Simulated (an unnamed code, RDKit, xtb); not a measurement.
# C5H5NO2S: ranking a sample of isomers

Which of a sample of isomers of C5H5NO2S is the most stable in the gas at 298.15 K, and what are its properties? The sample is small against all isomers, and the most stable one of this formula need not be in it.

Plan: many cheap relaxations first (GFN2-xTB), then density-functional screening, relaxation at B3LYP/def2-SVP, vibrations (at GFN2-xTB) and a final energy. The numbers are computed, not measured.

### Step 1. Drawing up candidates

Isomers were taken from a list of plausible structures; this is a sample, not all of them. That gives 14 candidates.

```tsv
label	SMILES	spin
c011	N#CCC(=S)CC(=O)O	singlet
c027	CSc1cc(C=O)no1	singlet
c111	Nc1occc(=S)c1O	singlet
c227	C=C([SH]=O)C(=O)CC#N	singlet
c425	C[n+]1cscc1C(=O)[O-]	singlet
c464	O=Cc1cc(CO)ns1	singlet
c639	CC(=O)Oc1nccs1	singlet
c735	COC(=O)c1nccs1	singlet
c862	OCc1nc(=S)cco1	singlet
c876	Nc1cc(=O)c(O)cs1	singlet
c902	CS[C@H](C#N)C(=O)C=O	singlet
c911	C=C[S@](=O)c1cnoc1	singlet
c945	N#C/C=C/[S@](=O)CC=O	singlet
c964	Nc1cc(=O)occ1S	singlet
```

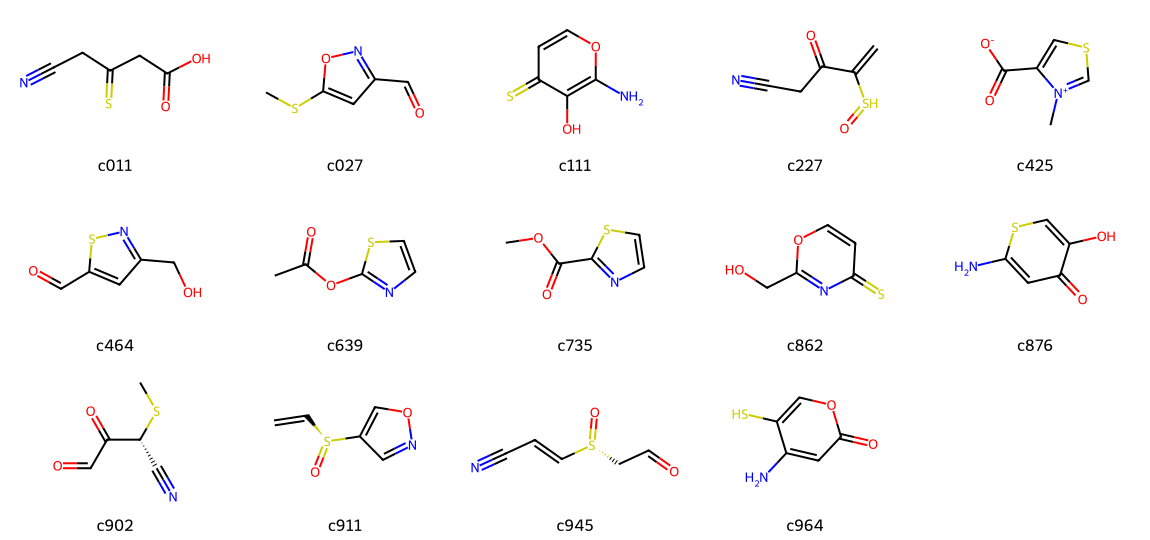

Structural formulas of the candidates.

Candidates are built by distance geometry, with a force field where one applies, in up to four conformers (letters a to d).

### Step 2. First filter: tight binding

All 31 starts are relaxed the same way. One of them, c862a (taken from a list of plausible isomers, embedded by distance geometry and MMFF94), in full:

The input, start.xyz:

```xyz
14
c862a
C     -0.692987    -0.181622     2.258734
C     -0.281407     0.116437     0.786439
C      0.611935    -0.530756    -1.224036
C      0.417976     0.847298    -1.645681
C     -0.168855     1.753659    -0.781186
N      0.238319    -0.798013     0.083289
O     -0.952638    -1.589512     2.498246
O     -0.488234     1.386605     0.485030
S      1.263645    -1.665540    -2.229494
H     -0.301830    -2.053191     1.920971
H      0.121941     0.110334     2.931405
H     -1.618604     0.358051     2.522568
H      0.683330     1.186972    -2.698475
H     -0.316338     2.778910    -1.020917
```

Launch:

```bash
$ xtb start.xyz --gfn 2 --opt
```

The log of the run, shortened:

```text
* xtb version 6.7.1
[...]
          :  # basis functions                  47          :
[...]
          :  # electrons                        48          :
[...]
          :  Hamiltonian                  GFN2-xTB          :
[...]
          :  net charge                          0          :
          :  unpaired electrons                  0          :
[...]
   *** convergence criteria satisfied after 13 iterations ***
[...]
   *** GEOMETRY OPTIMIZATION CONVERGED AFTER 18 ITERATIONS ***
[...]
   *** convergence criteria satisfied after 3 iterations ***
[...]
         ::                     SUMMARY                     ::
         :::::::::::::::::::::::::::::::::::::::::::::::::::::
         :: total energy             -27.524957890771 Eh    ::
         :: gradient norm              0.000373730368 Eh/a0 ::
         :: HOMO-LUMO gap              1.204319372832 eV    ::
         ::.................................................::
         :: SCC energy               -27.811873532445 Eh    ::
         :: -> isotropic ES            0.049613711668 Eh    ::
         :: -> anisotropic ES          0.001119141282 Eh    ::
         :: -> anisotropic XC          0.009251368161 Eh    ::
         :: -> dispersion             -0.011627844118 Eh    ::
         :: repulsion energy           0.286915641674 Eh    ::
         :: add. restraining           0.000000000000 Eh    ::
         :: total charge               0.000000000000 e     ::
         :::::::::::::::::::::::::::::::::::::::::::::::::::::
[...]
        24        2.0000           -0.3586414              -9.7591 (HOMO)
        25                         -0.3143835              -8.5548 (LUMO)
[...]
     #   Z          covCN         q      C6AA      α(0)
     1   6          3.682     0.066    19.669     6.351
     2   6          2.850     0.234    23.118     7.880
     3   6          2.934     0.164    24.464     8.112
     4   6          2.947    -0.058    29.435     8.898
     5   6          2.832     0.109    25.593     8.290
     6   7          1.903    -0.255    27.491     7.773
     7   8          1.656    -0.420    21.238     6.221
     8   8          1.709    -0.202    17.362     5.626
     9  16          1.099    -0.269   150.721    20.762
    10   1          0.804     0.323     0.656     1.272
    11   1          0.923     0.073     2.050     2.239
    12   1          0.923     0.079     1.988     2.205
    13   1          0.926     0.081     1.967     2.193
    14   1          0.926     0.075     2.031     2.229
[...]
molecular dipole:
                 x           y           z       tot (Debye)
 q only:       -0.379       1.514       0.480
   full:       -0.436       2.160       0.385       5.685
molecular quadrupole (traceless):
[...]
          | TOTAL ENERGY              -27.524957890771 Eh   |
          | GRADIENT NORM               0.000373730368 Eh/α |
          | HOMO-LUMO GAP               1.204319372832 eV   |
           -------------------------------------------------
[...]
```

### Step 3. What the search left

31 of the 31 relaxations converged. 31 distinct structures remain, the lowest 22 here:

```tsv
label	start	SMILES after	spin	energy (kcal/mol)
c639a	drawn	CC(=O)Oc1nccs1	singlet	0.0
c735a	drawn	COC(=O)c1nccs1	singlet	8.9
c735b	drawn	COC(=O)c1nccs1	singlet	9.4
c964a	drawn	Nc1cc(=O)occ1S	singlet	11.3
c876a	drawn	Nc1cc(=O)c(O)cs1	singlet	22.2
c862a	drawn	OCc1nc(=S)cco1	singlet	23.1
c111a	drawn	Nc1occc(=S)c1O	singlet	24.9
c862b	drawn	OCc1nc(=S)cco1	singlet	25.9
c425a	drawn	C[n+]1cscc1C(=O)[O-]	singlet	26.2
c464a	drawn	O=Cc1cc(CO)ns1	singlet	30.3
c011a	drawn	N#CCC(=S)CC(=O)O	singlet	36.6
c011c	drawn	N#CCC(=S)CC(=O)O	singlet	38.1
c011b	drawn	N#CCC(=S)CC(=O)O	singlet	38.8
c027a	drawn	CSc1cc(C=O)no1	singlet	51.4
c027b	drawn	CSc1cc(C=O)no1	singlet	52.5
c027c	drawn	CSc1cc(C=O)no1	singlet	55.5
c902a	drawn	CS[C@H](C#N)C(=O)C=O	singlet	68.8
c902d	drawn	CS[C@H](C#N)C(=O)C=O	singlet	71.4
c902c	drawn	CS[C@H](C#N)C(=O)C=O	singlet	74.4
c902b	drawn	CS[C@H](C#N)C(=O)C=O	singlet	74.5
c911b	drawn	C=C[S@](=O)c1cnoc1	singlet	77.1
c911a	drawn	C=C[S@](=O)c1cnoc1	singlet	77.9
```

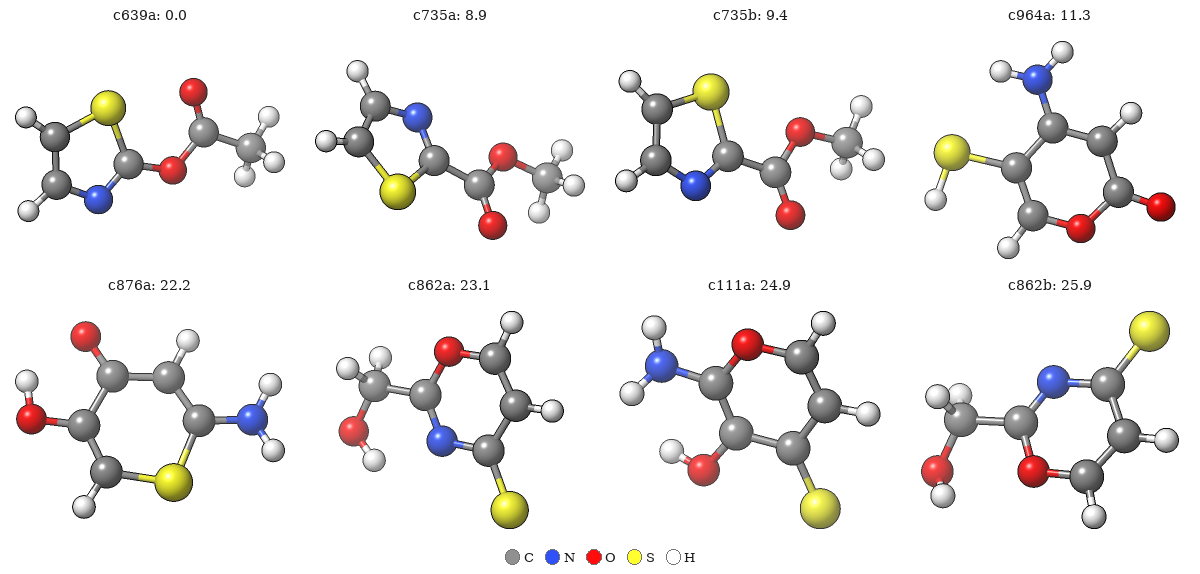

The 8 lowest minima that did not fall apart, with their GFN2-xTB energies in kcal/mol.

### Step 4. Single points on the low minima

A choice of the minima (the low ones first, few conformers of a pattern, up to a cap) and the lowest that fell apart get a single point at r2SCAN-D4/def2-SVP on the tight-binding geometry, and one at HF/STO-3G for comparison. The lowest singlets are also tried as triplets at the same geometry (label ending in t). The first, c639a:

The input, input.yaml:

```yaml
crystal:
  periodic: [false, false, false]
  atoms:
    - symbol: C
      position_ang: [-3.482055, 0.402703, 1.990270]
    - symbol: C
      position_ang: [-2.192418, -0.229285, 1.568060]
    - symbol: C
      position_ang: [-0.186991, 0.301846, 0.494764]
    - symbol: C
      position_ang: [1.756421, 0.540547, -0.452205]
    - symbol: C
      position_ang: [1.875740, -0.763180, -0.098639]
    - symbol: N
      position_ang: [0.586004, 1.130223, -0.110504]
    - symbol: O
      position_ang: [-1.857546, -1.366343, 1.764075]
    - symbol: O
      position_ang: [-1.406320, 0.667241, 0.930025]
    - symbol: S
      position_ang: [0.456078, -1.311406, 0.710066]
    - symbol: H
      position_ang: [-3.329911, 0.894007, 2.950367]
    - symbol: H
      position_ang: [-4.243685, -0.362607, 2.107053]
    - symbol: H
      position_ang: [-3.787897, 1.151413, 1.265463]
    - symbol: H
      position_ang: [2.491579, 1.132965, -0.965265]
    - symbol: H
      position_ang: [2.701056, -1.424997, -0.261673]
basis:
  gaussian: {orbitals: def2-SVP}
hamiltonian: {xc: r2scan, dispersion: d4}
scf: {lower_state_search: off}
```

Launch:

```bash
$ dft run input.yaml --threads 4 --pin off --max-ram 7830MiB --events-out events.jsonl --progress --plain --runs-dir runs
```

The log of the run, shortened:

```text
Warning: RAYON_NUM_THREADS=4 ignored (pool sized by the plan → 4); use --threads N
Functional definition: r2SCAN
  name "r2SCAN"
[...]
1743 factors; their error is unknown
[...]
mean field -21667.67929861 eV, -796.2725273434 hartree, gradient 3.3e-6 eV, S^2 0.000000; 0 other end points of the search recorded, 0 dependent functions left out
reference -21667.67930860 eV, -796.2725277104 hartree; 37, 37 occupied and 118, 118 virtual orbitals, 1743 factors
Total energy: -21667.78704974 eV, -796.2764871245 hartree
Checks for a lower state left out: stability, starts, cluster_reference, orbital_swaps, neighbouring_geometries, increment
```

It took 2.2 s on 4 threads of Arm Neoverse V1, shared host; peak memory 0.22 GiB.

Relative energies in kcal/mol, each column from its lowest structure that stays in one piece:

```tsv
label	SMILES	spin	GFN2-xTB	HF/STO-3G	r2SCAN-D4/def2-SVP
c639a	CC(=O)Oc1nccs1	singlet	0.0	0.0	0.0
c735a	COC(=O)c1nccs1	singlet	8.9	3.8	1.0
c876a	Nc1cc(=O)c(O)cs1	singlet	22.2	28.7	1.3
c735b	COC(=O)c1nccs1	singlet	9.4	3.0	1.6
c964a	Nc1cc(=O)occ1S	singlet	11.3	24.1	2.3
c111a	Nc1occc(=S)c1O	singlet	24.9	45.4	19.5
c862a	OCc1nc(=S)cco1	singlet	23.1	35.6	25.4
c425a	C[n+]1cscc1C(=O)[O-]	singlet	26.2	84.8	26.1
c862b	OCc1nc(=S)cco1	singlet	25.9	38.2	29.3
c876at	Nc1cc(=O)c(O)cs1	triplet	–	–	72.5
c735at	COC(=O)c1nccs1	triplet	–	–	78.7
c639at	CC(=O)Oc1nccs1	triplet	–	–	85.2
```

### Step 5. Refinement at B3LYP/def2-SVP

5 candidates are relaxed at B3LYP/def2-SVP (chosen among the lowest in one piece, one conformer a pattern). The first, c639a:

The input, input.yaml:

```yaml
crystal:
  periodic: [false, false, false]
  atoms:
    - {symbol: C, position_ang: [-3.482055, 0.402703, 1.990270]}
    - {symbol: C, position_ang: [-2.192418, -0.229285, 1.568060]}
    - {symbol: C, position_ang: [-0.186991, 0.301846, 0.494764]}
    - {symbol: C, position_ang: [1.756421, 0.540547, -0.452205]}
    - {symbol: C, position_ang: [1.875740, -0.763180, -0.098639]}
    - {symbol: N, position_ang: [0.586004, 1.130223, -0.110504]}
    - {symbol: O, position_ang: [-1.857546, -1.366343, 1.764075]}
    - {symbol: O, position_ang: [-1.406320, 0.667241, 0.930025]}
    - {symbol: S, position_ang: [0.456078, -1.311406, 0.710066]}
    - {symbol: H, position_ang: [-3.329911, 0.894007, 2.950367]}
    - {symbol: H, position_ang: [-4.243685, -0.362607, 2.107053]}
    - {symbol: H, position_ang: [-3.787897, 1.151413, 1.265463]}
    - {symbol: H, position_ang: [2.491579, 1.132965, -0.965265]}
    - {symbol: H, position_ang: [2.701056, -1.424997, -0.261673]}
basis:
  gaussian: {orbitals: def2-SVP}
relax: {f_tol: 0.006}
scf: {lower_state_search: "off"}
hamiltonian: {xc: {name: B3LYP}}
```

Launch:

```bash
$ dft run input.yaml --threads 4 --pin off --max-ram 7830MiB --events-out events.jsonl --progress --plain --runs-dir runs
```

The log of the run, shortened:

```text
Warning: RAYON_NUM_THREADS=4 ignored (pool sized by the plan → 4); use --threads N
[...]
Functional definition: B3LYP
  name "B3LYP"
[...]
1729 factors; integrals over basis functions are off by at most 3.0e-4 eV
[...]
mean field -21674.44515799 eV, -796.5211680897 hartree, gradient 3.8e-6 eV, S^2 0.000000; 0 other end points of the search recorded, 0 dependent functions left out
[...]
reference -21674.44543608 eV, -796.5211783091 hartree; 37, 37 occupied and 118, 118 virtual orbitals, 1729 factors
relax step   1: F+E_penalty+E_count = -21674.44515799 eV  Δ(F+E_penalty+E_count) = +0.000e0 eV  max|allowed force component| = 8.356e-1 eV/Å  Δτ_max = 0.0000 Å  (18 SCF iters, accepted)
[...]
relax step   6: F+E_penalty+E_count = -21674.54797932 eV  Δ(F+E_penalty+E_count) = -2.803e-3 eV  max|allowed force component| = 1.530e-1 eV/Å  Δτ_max = 0.0713 Å  (21 SCF iters, accepted)
[...]
Atom 5 at     0.617710     1.144211     0.021147 Å, force     0.001054    -0.002577     0.000854 eV/Å
Atom 6 at    -2.004099    -1.444097     1.700261 Å, force     0.000816     0.000411    -0.000052 eV/Å
Atom 7 at    -1.379559     0.614716     1.014555 Å, force     0.001215    -0.001955    -0.000241 eV/Å
Atom 8 at     0.486301    -1.388490     0.582780 Å, force     0.000749    -0.002018     0.001365 eV/Å
Atom 9 at    -3.273214     1.222884     2.721981 Å, force    -0.002154    -0.004450    -0.003788 eV/Å
Atom 10 at    -4.201442    -0.297650     2.447041 Å, force     0.001976     0.003477    -0.001701 eV/Å
Atom 11 at    -3.979944     0.910370     1.127382 Å, force     0.001737    -0.002885     0.005045 eV/Å
Atom 12 at     2.557917     1.208961    -0.854422 Å, force     0.000237    -0.000097     0.000240 eV/Å
Atom 13 at     2.757157    -1.420157    -0.420319 Å, force    -0.000087    -0.000019     0.000084 eV/Å
Dipole moment:    -0.143810     0.007342     0.062617 e Å
Checks for a lower state left out: stability, starts, cluster_reference, orbital_swaps, neighbouring_geometries, increment
```

It took 57 s on 4 threads of Arm Neoverse V1, shared host; peak memory 0.43 GiB.

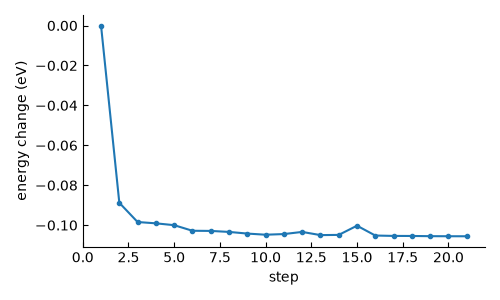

Energy along the run, all evaluated steps.

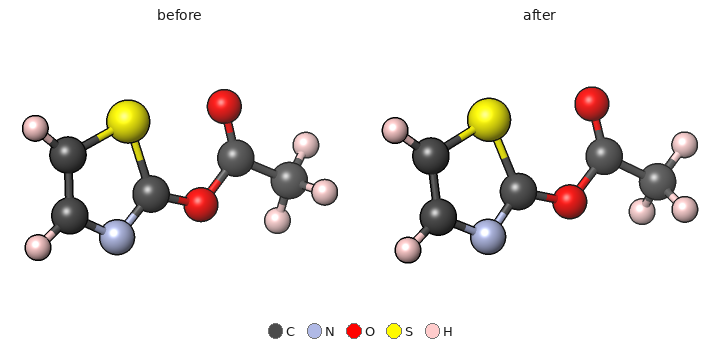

Before and after, at one scale.

After the run. Bond lengths: C1–C2 1.503 Å, C4–C5 1.367 Å, C3–N6 1.293 Å, C4–N6 1.372 Å, C2–O7 1.202 Å, C2–O8 1.367 Å, C3–O8 1.363 Å, C3–S9 1.759 Å, C5–S9 1.738 Å, C1–H10 1.101 Å, C1–H11 1.096 Å, C1–H12 1.101 Å, C4–H13 1.091 Å, C5–H14 1.089 Å. Some angles: C1–C2–O7 126.8°, C1–C2–O8 110.3°, O7–C2–O8 122.9°, C4–C5–S9 110.2°, C5–C4–N6 115.9°, C3–N6–C4 110.4°, N6–C3–O8 119.4°, N6–C3–S9 115.9°, O8–C3–S9 124.7°, C2–O8–C3 122.8°.

### Step 6. After refinement

```tsv
label	spin	r2SCAN-D4/def2-SVP (kcal/mol)	B3LYP/def2-SVP, relaxed (kcal/mol)	time
c964a	singlet	2.3	0.0	48 s
c639a	singlet	0.0	0.9	57 s
c735a	singlet	1.0	2.7	17 s
c876a	singlet	1.3	5.4	23 s
c111a	singlet	19.5	20.8	46 s
```

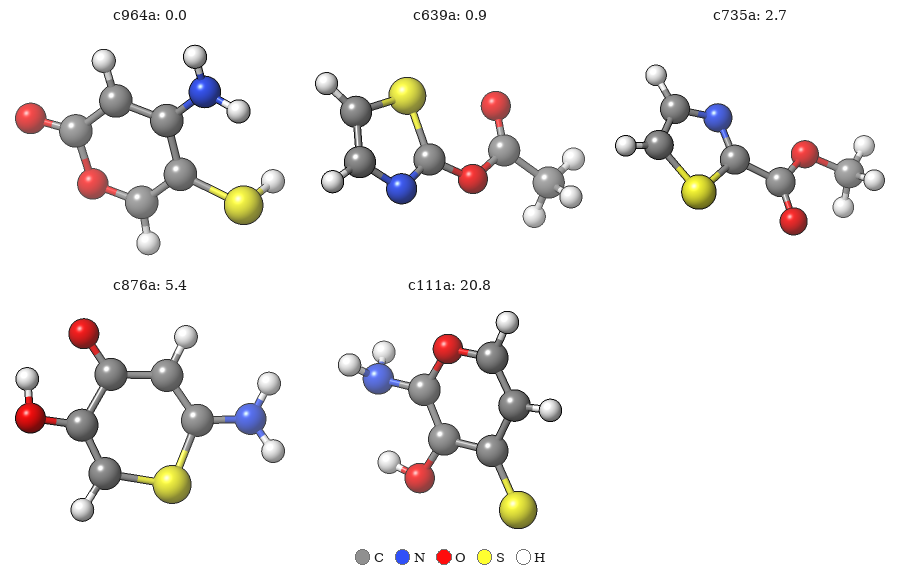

The relaxed structures, with energies at B3LYP/def2-SVP in kcal/mol.

### Step 7. Are they minima? Harmonic frequencies

The lowest few in one piece go on as finalists (c111a drops out). In this search the thermal terms come from GFN2-xTB at its own nearest minimum. The first, c964a:

The input, start.xyz:

```xyz
14
c964a
C     -1.114855     0.193151     1.428182
C      0.158120     0.323469     1.953453
C      1.348529     0.261098     1.157442
C     -0.107849    -0.073777    -0.748588
C     -1.247770    -0.031415    -0.007331
N     -2.239017     0.239093     2.183643
O      2.497068     0.356591     1.492747
O      1.111283     0.060113    -0.249944
S     -2.837337    -0.134007    -0.812923
H     -2.185051     0.513483     3.155199
H     -3.133578     0.303317     1.710096
H      0.312468     0.487217     3.021075
H     -0.119094    -0.221416    -1.832318
H     -3.112350    -1.432998    -0.524860
```

Launch:

```bash
$ xtb start.xyz --gfn 2 --ohess tight
```

The log of the run, shortened:

```text
* xtb version 6.7.1
[...]
          :  # basis functions                  47          :
[...]
          :  # electrons                        48          :
[...]
          :  Hamiltonian                  GFN2-xTB          :
[...]
          :  net charge                          0          :
          :  unpaired electrons                  0          :
[...]
   *** convergence criteria satisfied after 13 iterations ***
[...]
   *** GEOMETRY OPTIMIZATION CONVERGED AFTER 15 ITERATIONS ***
[...]
   *** convergence criteria satisfied after 3 iterations ***
[...]
         ::                     SUMMARY                     ::
         :::::::::::::::::::::::::::::::::::::::::::::::::::::
         :: total energy             -27.542148446225 Eh    ::
         :: gradient norm              0.000250915562 Eh/a0 ::
         :: HOMO-LUMO gap              3.148088392734 eV    ::
         ::.................................................::
         :: SCC energy               -27.851552766457 Eh    ::
         :: -> isotropic ES            0.054756238718 Eh    ::
         :: -> anisotropic ES          0.001325219423 Eh    ::
         :: -> anisotropic XC          0.005670269197 Eh    ::
         :: -> dispersion             -0.012368152468 Eh    ::
         :: repulsion energy           0.309404320231 Eh    ::
         :: add. restraining           0.000000000000 Eh    ::
         :: total charge              -0.000000000000 e     ::
         :::::::::::::::::::::::::::::::::::::::::::::::::::::
[...]
        24        2.0000           -0.3941059             -10.7242 (HOMO)
        25                         -0.2784158              -7.5761 (LUMO)
[...]
molecular dipole:
                 x           y           z       tot (Debye)
 q only:       -2.250      -0.302       0.378
   full:       -2.356      -0.251       0.427       6.120
molecular quadrupole (traceless):
[...]
          | TOTAL ENERGY              -27.542148446226 Eh   |
          | TOTAL ENTHALPY            -27.440737618420 Eh   |
          | TOTAL FREE ENERGY         -27.483873528745 Eh   |
          | GRADIENT NORM               0.000251012277 Eh/α |
[...]
```

### Step 8. Thermal terms of the finalists

As xtb prints them, at 298.15 K, with its own treatment of low modes:

```tsv
label	SMILES	spin	lowest mode (cm⁻¹)	zero-point (kcal/mol)	G − E (kcal/mol)
c964a	Nc1cc(=O)occ1S	singlet	92	57.6	36.6
c639a	CC(=O)Oc1nccs1	singlet	7	59.1	37.3
c735a	COC(=O)c1nccs1	singlet	44	59.1	37.3
c876a	Nc1cc(=O)c(O)cs1	singlet	88	58.8	38.0
```

### Step 9. The final energy

Each finalist gets a single point at CCSD(T)/def2-SVP + MP2/def2-TZVPP - MP2/def2-SVP.

c964a, CCSD(T)/def2-SVP:

The input, input.yaml:

```yaml
crystal:
  periodic: [false, false, false]
  atoms:
    - {symbol: C, position_ang: [-1.114855, 0.193151, 1.428182]}
    - {symbol: C, position_ang: [0.158120, 0.323469, 1.953453]}
    - {symbol: C, position_ang: [1.348529, 0.261098, 1.157442]}
    - {symbol: C, position_ang: [-0.107849, -0.073777, -0.748588]}
    - {symbol: C, position_ang: [-1.247770, -0.031415, -0.007331]}
    - {symbol: N, position_ang: [-2.239017, 0.239093, 2.183643]}
    - {symbol: O, position_ang: [2.497068, 0.356591, 1.492747]}
    - {symbol: O, position_ang: [1.111283, 0.060113, -0.249944]}
    - {symbol: S, position_ang: [-2.837337, -0.134007, -0.812923]}
    - {symbol: H, position_ang: [-2.185051, 0.513483, 3.155199]}
    - {symbol: H, position_ang: [-3.133578, 0.303317, 1.710096]}
    - {symbol: H, position_ang: [0.312468, 0.487217, 3.021075]}
    - {symbol: H, position_ang: [-0.119094, -0.221416, -1.832318]}
    - {symbol: H, position_ang: [-3.112350, -1.432998, -0.524860]}
basis:
  gaussian:
    orbitals: def2-SVP
correlation:
  method: ccsd_t
  frozen_orbitals: {C: 1, S: 5, H: 0, "N": 1, O: 1}
```

Launch:

```bash
$ dft run input.yaml --threads 4 --pin off --max-ram 7830MiB --events-out events.jsonl --progress --plain --runs-dir runs
```

The log of the run, shortened:

```text
Warning: RAYON_NUM_THREADS=4 ignored (pool sized by the plan → 4); use --threads N
Functional definition: HF
  name "HF"
[...]
1550 factors; integrals over basis functions are off by at most 1.5e-3 eV
[...]
mean field -21592.72354875 eV, -793.5179543430 hartree, gradient 1.8e-6 eV, S^2 0.000000; 0 other end points of the search recorded, 0 dependent functions left out
13 core orbitals not correlated: weight in the atoms' cores, before any rotation towards them, 1.000 or more for the frozen orbitals, at most 0.000 for the correlated occupied ones
reference -21592.72354875 eV, -793.5179543430 hartree; 24, 24 occupied and 118, 118 virtual orbitals, 1550 factors
second order -35.27031455 eV of doubles, -0.00000000 eV of singles
cycle   1  -35.22773165 eV  change    4.3e-2 eV  update   1.7e-1
[...]
cycle  12  -36.49274972 eV  change   -1.5e-5 eV  update   1.1e-5
perturbative correction -1.44740679 eV, -0.0531912186 hartree
Total energy: -21630.66370527 eV, -794.9122293783 hartree
```

It took 55 s on 4 threads of Arm Neoverse V1, shared host; peak memory 1.6 GiB.

(Continued in part 2 of 2.)
